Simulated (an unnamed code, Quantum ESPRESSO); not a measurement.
# Ru(0001) under a row of overlayers, part 8 of 9

Which overlayers raise and which lower the work function of Ru(0001), and does electronegativity predict it?

Quantum ESPRESSO 7.5; plane-wave DFT, PBE, GBRV ultrasoft pseudopotentials; geometry by the unnamed code with PAW datasets.

So far. Step 10 (Projections on atomic orbitals, Sn overlayer): The atomic orbitals miss 0.2 % of the occupied states; for empty states the projections can miss much more. Step 11 (Relaxation with the unnamed code, Pb overlayer): The relaxation lowers the energy by 8 meV an atom. Held were the atoms numbered 1 and 2; the forces quoted are those on the free ones.

## (12) SCF with pw.x, Pb overlayer

Level of this step: plane-wave DFT, PBE, GBRV ultrasoft pseudopotentials (Quantum ESPRESSO 7.5).

Pb.esm.in

```
&control
  prefix = 'Pb.esm'
  outdir = './out'
  pseudo_dir = './pseudo'
  calculation = 'scf'
  tprnfor = .true.
/
&system
  ibrav = 0
  nat = 5
  ntyp = 2
  ecutwfc = 40
  ecutrho = 200
  occupations = 'smearing'
  smearing = 'mv'
  degauss = 0.02
  assume_isolated = 'esm'
  esm_bc = 'bc1'
/
&electrons
  conv_thr = 1e-07
  mixing_beta = 0.4
  electron_maxstep = 120
  mixing_mode = 'local-TF'
/
ATOMIC_SPECIES
  Ru  101.0700  ru_pbe_v1.2.uspp.F.UPF
  Pb  207.2000  pb_pbe_v1.uspp.F.UPF
CELL_PARAMETERS angstrom
  2.69999999998962 0.00000000000000 0.00000000000000
  1.34999999999481 2.33826859020899 0.00000000000000
  0.00000000000000 0.00000000000000 25.41520000000000
ATOMIC_POSITIONS crystal
  Ru  0.666666666667 0.666666666667 -0.176933303588
  Ru  -0.000000000000 -0.000000000000 -0.092794677888
  Ru  0.666666666667 0.666666666667 -0.008180977382
  Ru  -0.000000000000 -0.000000000000 0.074504816143
  Pb  0.333333333333 0.333333333333 0.176933303588
K_POINTS automatic
  12 12 1 0 0 0
```

Command:

```sh
OMP_NUM_THREADS=1 mpirun -n 4 pw.x -nk 4 -in Pb.esm.in > Pb.esm.out
```

What it wrote:

```text
[banner, memory and clock lines left out]
Program PWSCF v.7.5 starts

          URL

     Message from routine setup:
     using ibrav=0 with symmetry is DISCOURAGED, use correct ibrav instead

     G-vector sticks info

     bravais-lattice index     =            0
     lattice parameter (alat)  =       5.1023  a.u.
     unit-cell volume          =    1082.8001 (a.u.)^3
     number of atoms/cell      =            5
     number of atomic types    =            2
     number of electrons       =        78.00
     number of Kohn-Sham states=           47
     kinetic-energy cutoff     =      40.0000  Ry
     charge density cutoff     =     200.0000  Ry
     scf convergence threshold =      1.0E-07
     mixing beta               =       0.4000
     number of iterations used =            8  local-TF  mixing
     Exchange-correlation= SLA  PW   PBE  PBE
                           (   1   4   3   4   0   0   0)

     Effective Screening Medium Method
     Boundary Conditions: Vacuum-Slab-Vacuum
     total charge in unit cell        =   0.0000
     grid points for fit at edges     =        4

     celldm(1)=   5.102261  celldm(2)=   0.000000  celldm(3)=   0.000000
     celldm(4)=   0.000000  celldm(5)=   0.000000  celldm(6)=   0.000000

     crystal axes: (cart. coord. in units of alat)
               a(1) = (   1.000000   0.000000   0.000000 )
               a(2) = (   0.500000   0.866025   0.000000 )
               a(3) = (   0.000000   0.000000   9.413037 )

     reciprocal axes: (cart. coord. in units 2 pi/alat)
               b(1) = (  1.000000 -0.577350  0.000000 )
               b(2) = (  0.000000  1.154701  0.000000 )
               b(3) = (  0.000000  0.000000  0.106236 )

     PseudoPot. # 1 for Ru read from file:
     ./pseudo/ru_pbe_v1.2.uspp.F.UPF
     Pseudo is Ultrasoft + core correction, Zval = 16.0
     Generated by new atomic code, or converted to UPF format
     Using radial grid of  967 points,  6 beta functions with:
                l(1) =   0
                l(2) =   0
                l(3) =   1
                l(4) =   1
                l(5) =   2
                l(6) =   2
     Q(r) pseudized with  8 coefficients,  rinner =    1.300   1.300   1.300
                                                       1.300   1.300

     PseudoPot. # 2 for Pb read from file:
     ./pseudo/pb_pbe_v1.uspp.F.UPF
     Pseudo is Ultrasoft + core correction, Zval = 14.0
     Generated by new atomic code, or converted to UPF format
     Using radial grid of  899 points,  6 beta functions with:
                l(1) =   0
                l(2) =   0
                l(3) =   1
                l(4) =   1
                l(5) =   2
                l(6) =   2
     Q(r) pseudized with  6 coefficients,  rinner =    1.000   1.000   1.000
                                                       1.000   1.000

     atomic species   valence    mass     pseudopotential
     Ru               16.00   101.07000     Ru( 1.00)
     Pb               14.00   207.20000     Pb( 1.00)

      6 Sym. Ops. (no inversion) found

   Cartesian axes

     site n.     atom                  positions (alat units)
         1        Ru     tau(   1) = (   1.0000000   0.5773503  -1.6654797  )
         2        Ru     tau(   2) = (  -0.0000000  -0.0000000  -0.8734797  )
         3        Ru     tau(   3) = (   1.0000000   0.5773503  -0.0770078  )
         4        Ru     tau(   4) = (   0.0000000   0.0000000   0.7013166  )
         5        Pb     tau(   5) = (   0.5000000   0.2886751   1.6654797  )

     number of k points=    19  Marzari-Vanderbilt smearing, width (Ry)=  0.0200
                       cart. coord. in units 2pi/alat
        k(    1) = (   0.0000000   0.0000000   0.0000000), wk =   0.0138889
        k(    2) = (   0.0000000   0.0962250   0.0000000), wk =   0.0833333
        k(    3) = (   0.0000000   0.1924501   0.0000000), wk =   0.0833333
        k(    4) = (   0.0000000   0.2886751   0.0000000), wk =   0.0833333
        k(    5) = (   0.0000000   0.3849002   0.0000000), wk =   0.0833333
        k(    6) = (   0.0000000   0.4811252   0.0000000), wk =   0.0833333
        k(    7) = (   0.0000000  -0.5773503   0.0000000), wk =   0.0416667
        k(    8) = (   0.0833333   0.1443376   0.0000000), wk =   0.0833333
        k(    9) = (   0.0833333   0.2405626   0.0000000), wk =   0.1666667
        k(   10) = (   0.0833333   0.3367877   0.0000000), wk =   0.1666667
        k(   11) = (   0.0833333   0.4330127   0.0000000), wk =   0.1666667
        k(   12) = (   0.0833333  -0.6254628   0.0000000), wk =   0.1666667
        k(   13) = (   0.1666667   0.2886751   0.0000000), wk =   0.0833333
        k(   14) = (   0.1666667   0.3849002   0.0000000), wk =   0.1666667
        k(   15) = (   0.1666667  -0.6735753   0.0000000), wk =   0.1666667
        k(   16) = (   0.1666667  -0.5773503   0.0000000), wk =   0.0833333
        k(   17) = (   0.2500000  -0.7216878   0.0000000), wk =   0.0833333
        k(   18) = (   0.2500000  -0.6254628   0.0000000), wk =   0.1666667
        k(   19) = (   0.3333333  -0.5773503   0.0000000), wk =   0.0277778

     Dense  grid:    51901 G-vectors     FFT dimensions: (  24,  24, 225)

     Smooth grid:    37003 G-vectors     FFT dimensions: (  24,  24, 200)

     Check: negative core charge=   -0.000004

     Initial potential from superposition of free atoms

     starting charge      73.9976, renormalised to      78.0000

     negative rho (up, down):  3.378E-01 0.000E+00
     Starting wfcs are   61 randomized atomic wfcs

     Self-consistent Calculation

     iteration #  1     ecut=    40.00 Ry     beta= 0.40
     Davidson diagonalization with overlap
     c_bands:  4 eigenvalues not converged
     c_bands:  4 eigenvalues not converged
     ethr =  1.00E-02,  avg # of iterations = 34.1

     negative rho (up, down):  1.292E+00 0.000E+00

     total energy              =    -439.14128579 Ry
     estimated scf accuracy    <    4369.51799475 Ry

     iteration #  2     ecut=    40.00 Ry     beta= 0.40
     Davidson diagonalization with overlap
     ethr =  1.00E-02,  avg # of iterations = 57.8

     negative rho (up, down):  1.106E+00 0.000E+00

     total energy              =     -90.78647930 Ry
     estimated scf accuracy    <   17910.43058851 Ry

     iteration #  3     ecut=    40.00 Ry     beta= 0.40
     Davidson diagonalization with overlap
     c_bands:  1 eigenvalues not converged
     ethr =  1.00E-02,  avg # of iterations = 36.9

     negative rho (up, down):  1.943E+00 0.000E+00

     total energy              =   -1037.17545817 Ry
[...]
-24.0224 -22.8098 -21.8472 -21.5811 -21.1565 -10.8564 -10.7423 -10.1633
   -10.0091  -9.9015  -9.1761  -8.6765  -8.5750  -7.9479  -6.8253  -6.7765
    -5.6241  -5.5155  -5.2442  -4.2330  -4.0402  -3.2863  -2.7740  -2.6249
    -2.4388  -2.3059  -2.1901  -1.9903  -1.1211  -0.6983   0.6018

          k = 0.0833 0.1443 0.0000 (  4569 PWs)   bands (ev):

   -77.3072 -77.2160 -76.9187 -76.7559 -47.6278 -47.2769 -46.9988 -46.9799
   -46.9187 -46.8358 -46.7419 -46.6521 -46.5997 -46.5483 -46.4675 -46.3705
   -23.3273 -23.0878 -22.6134 -21.8520 -21.6429 -18.2342 -10.9650 -10.0097
    -9.6504  -9.1013  -8.5316  -7.4718  -7.3569  -7.2521  -6.7244  -6.5153
    -6.4099  -6.3544  -6.1864  -5.9544  -5.7478  -5.6028  -5.2604  -4.9980
    -4.6556  -4.0961  -3.8356  -3.2295  -2.7928  -2.6094  -1.4599

          k = 0.0833 0.2406 0.0000 (  4605 PWs)   bands (ev):

   -77.2773 -77.1961 -76.8974 -76.7337 -47.5711 -47.3358 -47.1585 -47.0580
   -46.9767 -46.8860 -46.8109 -46.7121 -46.6452 -46.5933 -46.5780 -46.4145
   -23.3417 -22.8775 -22.1825 -22.1215 -21.7115 -17.4860 -10.1963  -9.3719
    -9.1496  -8.6310  -8.2987  -7.8947  -7.7767  -7.4183  -7.0297  -6.7995
    -6.4478  -6.2233  -5.9269  -5.8604  -5.6872  -5.1791  -4.8808  -4.7665
    -4.3254  -3.9933  -3.5922  -3.2109  -2.6835  -1.9835  -0.5752

          k = 0.0833 0.3368 0.0000 (  4626 PWs)   bands (ev):

   -77.2415 -77.1740 -76.8726 -76.7079 -47.5261 -47.4619 -47.3084 -47.1333
   -47.0411 -46.9546 -46.9080 -46.7853 -46.7278 -46.6405 -46.6088 -46.4650
   -23.5678 -22.4092 -22.3919 -21.7908 -21.7509 -16.1946  -9.7137  -9.3364
    -9.1344  -8.6892  -8.3001  -8.1586  -7.7282  -7.3980  -6.8717  -6.5671
    -6.3836  -6.0198  -5.7872  -5.5238  -5.2816  -4.7201  -4.3013  -3.9695
    -3.5317  -3.3196  -3.1136  -2.9137  -2.4798  -1.1758  -1.1034

          k = 0.0833 0.4330 0.0000 (  4641 PWs)   bands (ev):

   -77.2088 -77.1564 -76.8511 -76.6855 -47.6012 -47.5661 -47.3551 -47.2272
   -47.0938 -47.0095 -46.9692 -46.8688 -46.7641 -46.6812 -46.6167 -46.5082
   -23.7653 -22.6393 -21.9299 -21.8587 -21.4465 -14.3065  -9.8362  -9.7133
    -9.5026  -8.9115  -8.5371  -8.3485  -7.8182  -7.1419  -6.7184  -6.2512
    -6.0144  -5.7505  -5.5264  -4.9836  -4.6200  -4.2258  -3.9035  -3.6523
    -3.1195  -2.9867  -2.6764  -2.3061  -1.9786  -1.5326  -0.0768

          k = 0.0833-0.6255 0.0000 (  4650 PWs)   bands (ev):

   -77.1885 -77.1475 -76.8387 -76.6726 -47.6844 -47.6306 -47.3637 -47.2788
   -47.1222 -47.0447 -46.9882 -46.9055 -46.7848 -46.7053 -46.6197 -46.5331
   -23.8780 -22.7665 -21.8980 -21.6341 -21.3077 -11.9042 -10.0148  -9.9650
    -9.7836  -9.3244  -8.8703  -8.5103  -8.3114  -7.8545  -6.9645  -6.7178
    -6.0496  -5.5043  -5.3468  -4.6973  -4.1231  -3.7232  -3.3446  -2.9959
    -2.9055  -2.5816  -2.3616  -1.6111  -0.6304  -0.3154   0.9508

          k = 0.1667 0.2887 0.0000 (  4631 PWs)   bands (ev):

   -77.2464 -77.1769 -76.8760 -76.7114 -47.5243 -47.4204 -47.2908 -47.1022
   -47.0525 -46.9746 -46.8805 -46.7568 -46.7164 -46.6528 -46.6058 -46.4778
   -23.2546 -22.8247 -22.3391 -21.8155 -21.7553 -16.3955  -9.4921  -9.0557
    -8.7678  -8.5974  -8.3066  -8.0352  -7.8173  -7.5752  -7.0561  -6.8664
    -6.6879  -6.3403  -5.8594  -5.8103  -5.5981  -4.8157  -4.5008  -3.9588
    -3.4721  -3.2875  -3.1917  -2.8937  -2.4285  -1.2222   0.2959

          k = 0.1667 0.3849 0.0000 (  4637 PWs)   bands (ev):

   -77.2141 -77.1590 -76.8545 -76.6890 -47.5335 -47.5164 -47.3578 -47.1745
   -47.1217 -47.0521 -46.9461 -46.8262 -46.7648 -46.7097 -46.6140 -46.5455
   -23.3662 -22.5318 -22.4475 -21.9308 -21.4966 -14.7373  -9.3420  -9.2723
    -8.8833  -8.7099  -8.2709  -8.0710  -7.6678  -7.3705  -7.0420  -6.6227
    -6.3457  -6.1337  -5.9505  -5.6969  -5.1068  -4.6635  -4.2050  -3.4281
    -2.9903  -2.8791  -2.5232  -2.2964  -1.7122  -1.2393  -0.0407

          k = 0.1667-0.6736 0.0000 (  4644 PWs)   bands (ev):

   -77.1887 -77.1474 -76.8387 -76.6726 -47.6143 -47.5738 -47.3509 -47.2463
   -47.1696 -47.0981 -46.9886 -46.8797 -46.7884 -46.7536 -46.6178 -46.5950
   -23.4859 -22.6600 -22.0200 -21.9956 -21.4568 -12.5842  -9.5991  -9.4931
    -9.2263  -8.7114  -8.3773  -8.2229  -7.6202  -7.3394  -7.2150  -6.5603
    -6.3591  -6.0420  -5.5816  -5.3480  -5.0613  -4.5015  -3.9739  -3.6678
    -3.1190  -2.7399  -2.4231  -1.4990  -0.4850  -0.1299   0.4272

          k = 0.1667-0.5774 0.0000 (  4635 PWs)   bands (ev):

   -77.1786 -77.1439 -76.8329 -76.6665 -47.6481 -47.5967 -47.3417 -47.2801
   -47.1841 -47.1173 -46.9917 -46.9081 -46.7886 -46.7744 -46.6200 -46.6121
   -23.5318 -22.7049 -22.0523 -21.6450 -21.6258 -10.5292  -9.8635  -9.5362
    -9.3665  -9.3522  -8.5497  -8.3932  -8.1673  -7.6366  -7.1651  -6.9207
    -6.5077  -5.9119  -5.3213  -5.2727  -4.7127  -4.3323  -3.5212  -3.2780
    -3.1281  -2.8243  -2.5093  -0.8797  -0.7548   0.9437   1.3790

          k = 0.2500-0.7217 0.0000 (  4627 PWs)   bands (ev):

   -77.1887 -77.1474 -76.8387 -76.6726 -47.5600 -47.5433 -47.3712 -47.1995
   -47.1896 -47.1601 -46.9714 -46.8592 -46.8150 -46.7605 -46.6450 -46.6085
   -23.1298 -22.5882 -22.3907 -22.0987 -21.4774 -12.8049  -9.3646  -9.1290
    -8.7338  -8.5483  -8.2803  -7.9530  -7.5522  -7.3806  -7.0551  -6.6429
    -6.5326  -6.0311  -5.9536  -5.7451  -5.0571  -4.7890  -4.1375  -3.9303
    -3.1052  -2.7966  -2.4586  -1.9005  -1.4564  -0.0159   0.6667

          k = 0.2500-0.6255 0.0000 (  4632 PWs)   bands (ev):

   -77.1727 -77.1421 -76.8295 -76.6631 -47.5746 -47.5405 -47.3864 -47.2556
   -47.2237 -47.1829 -46.9909 -46.8879 -46.8432 -46.7802 -46.7059 -46.6123
   -23.0337 -22.5877 -22.2273 -22.1597 -21.6282 -10.7081  -9.4532  -9.0408
    -8.7038  -8.4836  -8.1705  -8.1221  -7.8117  -7.4813  -7.0520  -6.9948
    -6.5707  -6.2191  -5.9107  -5.6495  -5.3744  -4.7455  -4.0380  -3.5774
    -3.4410  -3.0945  -2.7319  -2.5388  -0.4575   1.7277   2.4818

          k = 0.3333-0.5774 0.0000 (  4629 PWs)   bands (ev):

   -77.1662 -77.1407 -76.8262 -76.6596 -47.5132 -47.4991 -47.4660 -47.3005
   -47.2214 -47.1832 -47.0154 -46.8779 -46.8432 -46.8071 -46.7590 -46.6121
   -22.5409 -22.5305 -22.4320 -22.4276 -21.7170  -9.8406  -9.2637  -8.6963
    -8.5929  -8.3523  -8.2049  -7.9283  -7.8914  -7.5371  -6.8209  -6.7414
    -6.4797  -6.4276  -6.1397  -6.1212  -5.3001  -5.2956  -4.7683  -3.4857
    -3.4295  -3.3854  -2.9465  -2.9316   0.2844   2.8751   2.8845

     the Fermi energy is    -4.0536 ev

!    total energy              =    -940.90480076 Ry
     estimated scf accuracy    <          8.6E-09 Ry
     smearing contrib. (-TS)   =      -0.00205626 Ry
     internal energy E=F+TS    =    -940.90274450 Ry

     The total energy is F=E-TS. E is the sum of the following terms:
     one-electron contribution =   22930.31069296 Ry
     hartree contribution      =  -11480.32864601 Ry
     xc contribution           =    -167.43806947 Ry
     ewald contribution        =  -12223.44672198 Ry

     convergence has been achieved in 113 iterations

     negative rho (up, down):  3.366E-01 0.000E+00

     Forces acting on atoms (cartesian axes, Ry/au):

     atom    1 type  1   force =     0.00000000    0.00000000    0.01822321
     atom    2 type  1   force =     0.00000000    0.00000000   -0.01669469
     atom    3 type  1   force =     0.00000000    0.00000000   -0.00058533
     atom    4 type  1   force =     0.00000000    0.00000000   -0.00007975
     atom    5 type  2   force =     0.00000000    0.00000000   -0.00115401

     Total force =     0.024748     Total SCF correction =     0.000725

     XML data file, charge density, pseudopotentials, collected wavefunctions

Note: The following floating-point exceptions are signalling: IEEE_DIVIDE_BY_ZERO IEEE_UNDERFLOW_FLAG
Note: The following floating-point exceptions are signalling: IEEE_DIVIDE_BY_ZERO IEEE_UNDERFLOW_FLAG
Note: The following floating-point exceptions are signalling: IEEE_DIVIDE_BY_ZERO IEEE_UNDERFLOW_FLAG
Note: The following floating-point exceptions are signalling: IEEE_DIVIDE_BY_ZERO IEEE_UNDERFLOW_FLAG
```

Read from the output:

* free energy: -12801.6620 eV
* Fermi energy: -4.054 eV
* vacuum line at the lower end of the cell, over the Fermi level: 5.053 eV
* vacuum line at the upper end of the cell, over the Fermi level: 3.055 eV

The potential energy, planar mean oscillates, so the rows of the table below give means over windows of 2.15 Å about each position, cut where the curve ends. Its maxima inside the range that stand out by 2 % of the span (Å: eV): -3.4: -1.89, -1.2: -1.99, 0.9: -2.40, 3.0: -0.627. Its minima: -4.5: -48.7, -2.4: -49.2, -0.2: -49.2, 1.9: -48.9, 4.5: -30.1.

Electrostatic potential energy of an electron; zero at the Fermi level. The potential energy, planar mean by z; means over each step:

| z (Å) | potential energy, planar mean (eV) |
| --- | --- |
| -11.58 | 5.05 |
| -9.43 | 5.05 |
| -7.28 | 4.90 |
| -5.12 | -16.5 |
| -2.97 | -20.2 |
| -0.82 | -20.2 |
| 1.33 | -20.5 |
| 3.48 | -11.6 |
| 5.63 | -7.45 |
| 7.78 | 3.00 |
| 9.93 | 3.05 |
| 12.08 | 3.05 |

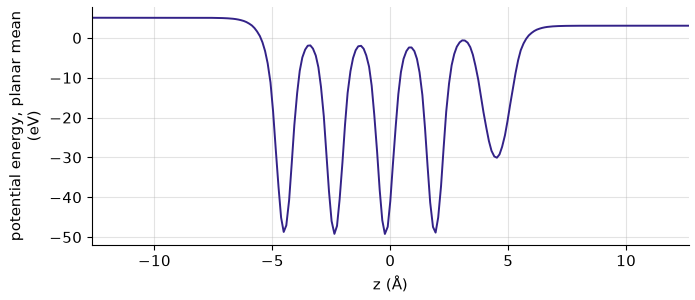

Potential energy, planar mean against z.

The covered face stands at 3.05 eV against 5.07 eV when clean.

Inside the slab this potential holds the local part of the pseudopotentials, which can be repulsive at the nuclei; only its value in the vacuum has a meaning of its own.

(Continued in part 9 of 9.)

[Logs are printed without paths, hosts, clocks, repeated set-up lines and the standing remarks that a program may print on its own settings, such as how far it seeks lower states.]

[Hosts, paths, dates, database ids (printed as entryN), source tags and the programs' standing remarks are cut or masked in the printed files.]

[Maps of the electrostatic potential energy from the unnamed code leave out the sawtooth potential of an applied field or a dipole correction, so their vacuum need not be flat; planar profiles and work functions include it.]
